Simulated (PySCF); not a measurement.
# Mo²⁺: atomic calculation

Mo²⁺, configuration 1s2 2s2 2p6 3s2 3p6 3d10 4s2 4p6 4d3 5p1, multiplicity 5. Computed at this level: unrestricted TPSS, aug-cc-pwCVTZ-PP with ECP28, scalar-relativistic core potential (PySCF).

The input:
```python
from pyscf import gto, scf, dft, mp, cc
mol = gto.M(atom="Mo 0 0 0", charge=2, spin=4, symmetry="D2h",
            basis="aug-cc-pwCVTZ-PP",
            ecp="aug-cc-pwCVTZ-PP")
mf = dft.UKS(mol, xc="TPSS")
mf.irrep_nelec = {'Ag': (1, 1), 'B1g': (1, 0), 'B2g': (1, 0), 'B3g': (1, 0), 'B1u': (1, 1), 'B2u': (2, 1), 'B3u': (1, 1)}
mf.kernel()
```

The script is an equivalent of what the driver set up; the driver started from orbitals of its own, so the log can be shorter than this script's would be, and it computed the properties (radii, ⟨L²⟩, response) afterwards. It held the occupations shell by shell, which the script's counts by irreducible representation don't always enforce.

Output (extracts):
```
damping factor = 0
level_shift factor = 0
DIIS = <class 'pyscf.scf.diis.CDIIS'>
diis_start_cycle = 1
diis_space = 10
diis_damp = 0
SCF conv_tol = 1e-09
SCF conv_tol_grad = None
number electrons alpha = 8  beta = 4
XC functionals = TPSS
    J. Tao, J. P. Perdew, V. N. Staroverov, and G. E. Scuseria.,  Phys. Rev. Lett. 91, 146401 (2003)
    J. P. Perdew, J. Tao, V. N. Staroverov, and G. E. Scuseria.,  J. Chem. Phys. 120, 6898 (2004)
    J. Tao, J. P. Perdew, V. N. Staroverov, and G. E. Scuseria.,  Phys. Rev. Lett. 91, 146401 (2003)
    J. P. Perdew, J. Tao, V. N. Staroverov, and G. E. Scuseria.,  J. Chem. Phys. 120, 6898 (2004)
cycle= 1 E= -66.669969905811  delta_E= -0.00544  |g|= 0.0135  |ddm|= 0.882
cycle= 2 E= -66.6700317731591  delta_E= -6.19e-05  |g|= 0.00427  |ddm|= 0.156
cycle= 3 E= -66.6700366517323  delta_E= -4.88e-06  |g|= 0.00138  |ddm|= 0.0212
cycle= 4 E= -66.6700372584001  delta_E= -6.07e-07  |g|= 0.000139  |ddm|= 0.00416
cycle= 5 E= -66.6700372642521  delta_E= -5.85e-09  |g|= 5.1e-06  |ddm|= 0.000668
cycle= 6 E= -66.6700372642737  delta_E= -2.16e-11  |g|= 3.44e-07  |ddm|= 8.16e-05
converged SCF energy = -66.6700372642737  <S^2> = 6.0012732  2S+1 = 5.0005092
```

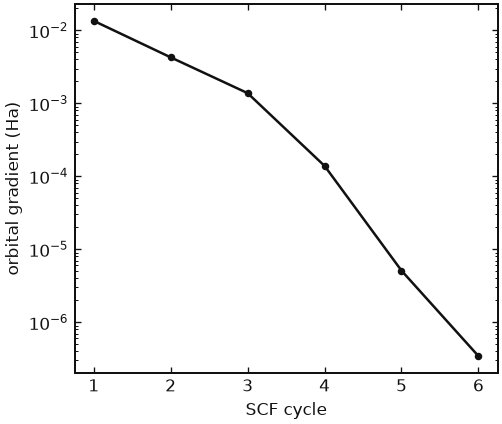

**Figure 1.** Convergence: orbital gradient against the SCF cycle. The residual falls at every step. It goes from 0.013 to 3.4×10⁻⁷ in 6 steps.

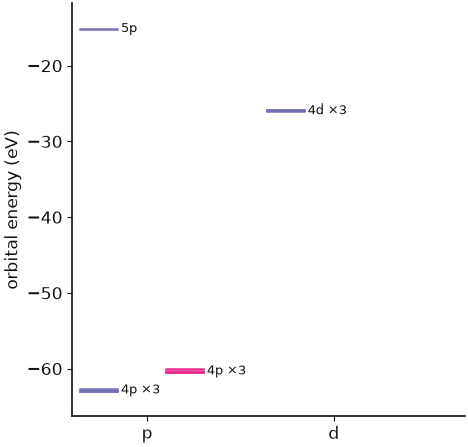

**Figure 2.** Orbital energies of the mean field, from the top down to −62.9 eV, by angular momentum, α spin at the left of each column and β at the right; ×n counts the orbitals under one label. Empty levels that the record names by l alone aren't drawn. The highest filled orbital is 5p α at −15.1 eV, the lowest empty one d α at −24.6 eV.

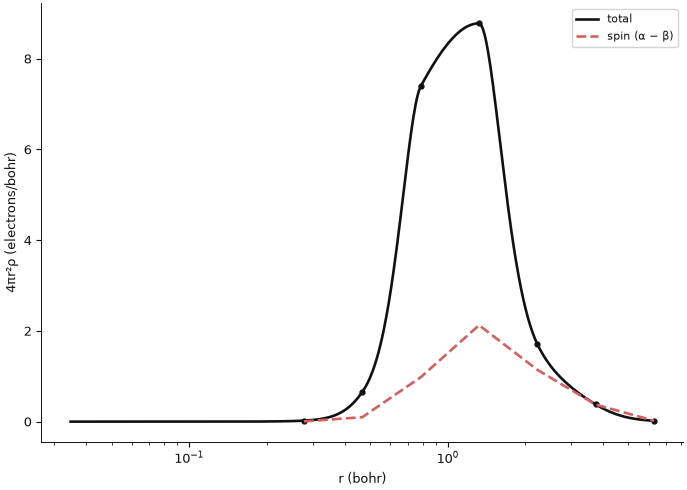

**Figure 3.** Spherically averaged radial density 4πr²ρ of the mean field (valence electrons alone, under a core potential) and its spin part; markers are the stored points, which are sparse, and the line is a monotone interpolation between them. The largest stored value is 8.78 electrons/bohr at r = 1.3 bohr. Root-mean-square radii of the shells: 4s 1.18, 4p 1.31, 4d 1.79, 5p 3.53 bohr.

Summary:

| quantity | value |
| --- | --- |
| outcome | converged |
| total energy (valence electrons, under a core potential) | −66.670037 hartree |
| ⟨S²⟩ | 6.001 |
| ⟨L²⟩ | 14.02 |
| SCF iterations | 6 |
| hardware | 1 CPU thread, shared host |
| CPU time | 80 s (integrals apart) |

Remarks:

The driver held the occupations shell by shell, and empty d and s levels lie below the filled 5p. This is not the ground configuration of the species. ⟨L²⟩ departs from that of the intended term, so the determinant mixes terms. Caveats: unstable response matrix: no polarizability.
